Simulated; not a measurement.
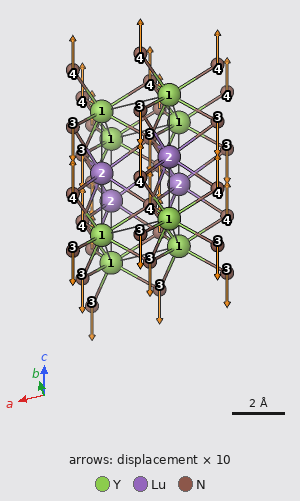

A relaxation of a crystal of YLuN2 (a generated structure, set up in P-6m2) (coarse preliminary run). The starting structure is drawn; orange arrows show the displacements (the part carried along by the change of the cell is left out), magnified 10 times.

Style: ball-and-stick. Shown: the cell of the calculation, from a free direction.

Computed with an electronic-structure code, DFT PBE, scalar-relativistic, plane waves, PAW. Set-up: plane-wave cutoff 420 eV; k-point mesh 6 × 6 × 4; occupations gaussian; smearing width 0.1 eV; no spin polarisation; cell and atoms relaxed; force threshold 0.04 eV/Å; at most 70 steps.

**Describe the change and its energy.**

After 6 accepted moves (8 points after the start) the energy has fallen by 727 meV per atom. Largest force component: 3.7 eV/Å at the start, 0.0084 eV/Å at the end. Pressure: 45.32 GPa at the start and 0.17 GPa at the end. The SCF was repeated twice at an unchanged geometry on a basis and grid sized afresh for the cell, which shifted the energy by 22.1 meV per atom at most. The largest moves relative to the cell, 0.15 Å, are those of N3 and N4. N4 goes along +c. Lu and Y stay in place. The volume changes by +19.8 %, with a = b 3.283 → 3.311 Å (+0.9 %), c 5.121 → 6.030 Å (+17.8 %). Some distances before and after: Y1–Lu2 2.560 → 3.015 Å, Y1–N3 2.233 → 2.452 Å, Lu2–N3 2.345 → 2.417 Å, Y1–Y1 3.283 → 3.311 Å. Among the angles between lasting bonds that change: N3–Y1–N4 63.8° → 77.6°, N3–Y1–N3 94.7° → 84.9°, Y1–N4–Y1 94.7° → 84.9°. The space group stays P-6m2 (No. 187).

Timing: the PBE cell relaxation behind this (4 atoms in its input) took 40 s of wall time on one thread of Arm Neoverse V1, with a peak memory of 0.33 GiB. The command was `dft run input.yaml --threads 1 --pin off --max-ram 2560MiB --backend cpu --events-out ev --progress --plain --runs-dir out`. The host was shared, and the program was a development build.
